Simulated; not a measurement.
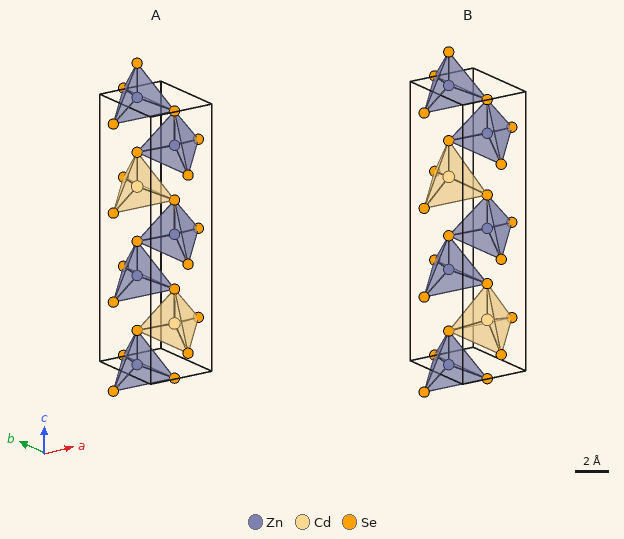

Two geometries of solid Zn$_{2}$CdSe$_{3}$ (a generated structure, set up in P6_3mc) (coarse preliminary run), drawn at one scale. One is the start of a relaxation, the other its converged end. The picture is a polyhedral view of the cell of the calculation, seen from a free direction.

These are results of DFT PBE, scalar-relativistic, plane waves, PAW, not measurements. (plane-wave cutoff 420 eV; k-point mesh 6 × 6 × 1; occupations gaussian; smearing width 0.1 eV; no spin polarisation; cell and atoms relaxed; force threshold 0.04 eV/Å; at most 70 steps)

Which of the two is the end point?

Answer. Structure B is the relaxed one. Over 4 accepted moves (5 points after the start) the energy falls by 1.209 eV per cell of the calculation. Largest force component: 1.8 eV/Å at the start, 0.014 eV/Å at the end. The pressure goes from 8.05 to 0.00 GPa. The SCF was repeated once at an unchanged geometry on a basis and grid sized afresh for the cell, which shifted the energy by 8.4 meV per cell of the calculation at most. The largest moves relative to the cell, 0.21 Å, are those of Se atoms. Largest moves by element: Se 0.21 Å, Zn 0.11 Å, Cd 0.08 Å. The drawn cell changes as follows: a = b 4.023 → 4.147 Å (+3.1 %), c 19.703 → 20.586 Å (+4.5 %); the volume changes by +11.0 %. Some distances before and after: Cd–Se 2.442 → 2.627 Å, Cd–Se 2.529 → 2.670 Å, Se–Zn 2.442 → 2.519 Å, Se–Zn 2.529 → 2.477 Å. Among the angles between lasting bonds that change: Cd–Se–Cd 110.9° → 104.3°, Se–Cd–Se 110.9° → 104.3°, Se–Cd–Se 108.0° → 114.3°. The space group stays P6_3mc (No. 186). Cost: 4.6 min on 1 thread of Intel(R) Xeon(R) Processor @ 2.50GHz (Skylake/Cascade Lake) (shared host), peak memory 0.7 GiB.
